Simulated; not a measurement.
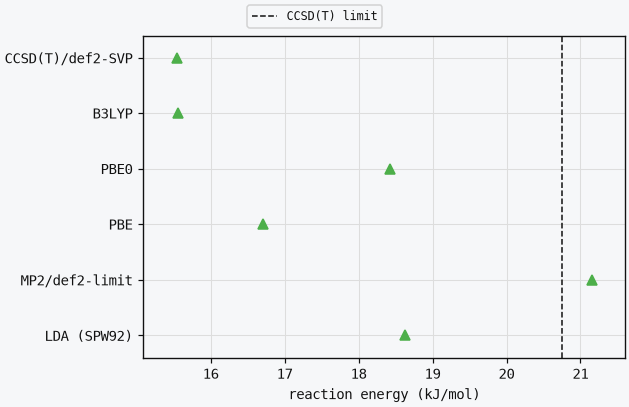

Electronic reaction energy of C₂H₆BN (CC1BN1) → C₂H₆BN (CN1BC1) (SMILES in brackets) at several levels (functionals in def2-TZVPP unless a basis is named), isolated molecules at PBE0-D4 triple-zeta geometries, minima by their frequencies, no zero-point or thermal terms. The line is frozen-core CCSD(T) at the basis limit (MP2 extrapolated from triple and quadruple zeta, plus CCSD(T) less MP2 in a smaller set). The distance of CCSD(T)/def2-SVP to the limit includes basis error.

**What range do the values span, the line included?**

From 15.5 kJ/mol (CCSD(T)/def2-SVP) to 21.2 kJ/mol (MP2/def2-limit).

**Give the values.**

```csv
level,kJ/mol,less CCSD(T) limit
CCSD(T)/def2-SVP,15.5,−5.2
B3LYP,15.6,−5.2
PBE0,18.4,−2.3
PBE,16.7,−4.0
MP2/def2-limit,21.2,0.4
LDA (SPW92),18.6,−2.1
CCSD(T) limit,20.8,0.0
```
